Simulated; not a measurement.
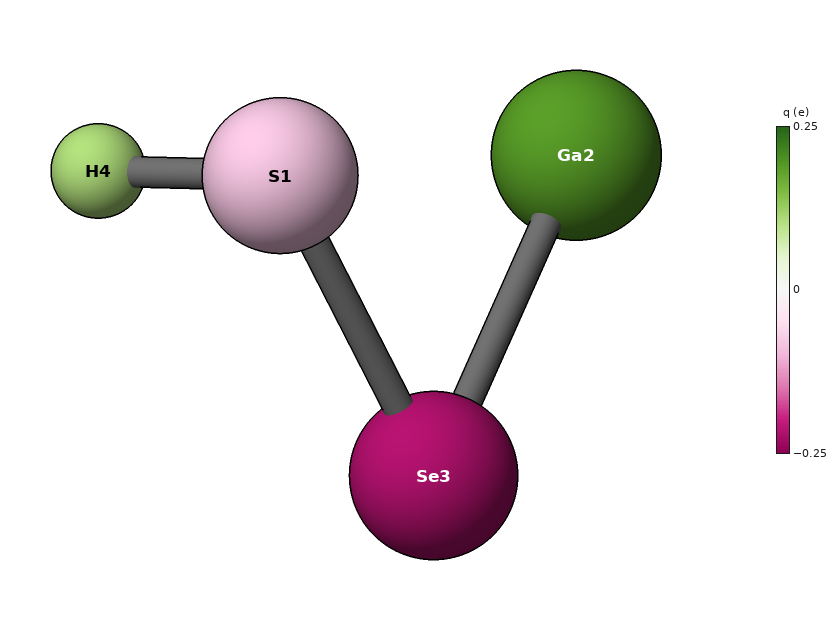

Atoms are coloured by their Mulliken charges. The geometry was computed by an optimisation with PBE-D4/def2-SVP. No frequency run is at hand to confirm it as a minimum. Level of theory: RKS PBE-D4/def2-SVP.

Which atom carries the highest charge (most positive or least negative)?

Ga2 (0.19 e).

And the lowest?

Se3 (−0.22 e).

List the Mulliken charges.

```csv
atom,value (e)
S1,−0.08
Ga2,0.19
Se3,−0.22
H4,0.11
```

Mulliken values depend strongly on the basis set and can even reverse the polarity of a bond.

A run of the calculation behind this (4 atoms in its input) needed 35 s of wall time on 2 threads of AMD EPYC. The host was shared, so the time is rough. The program was a development build.
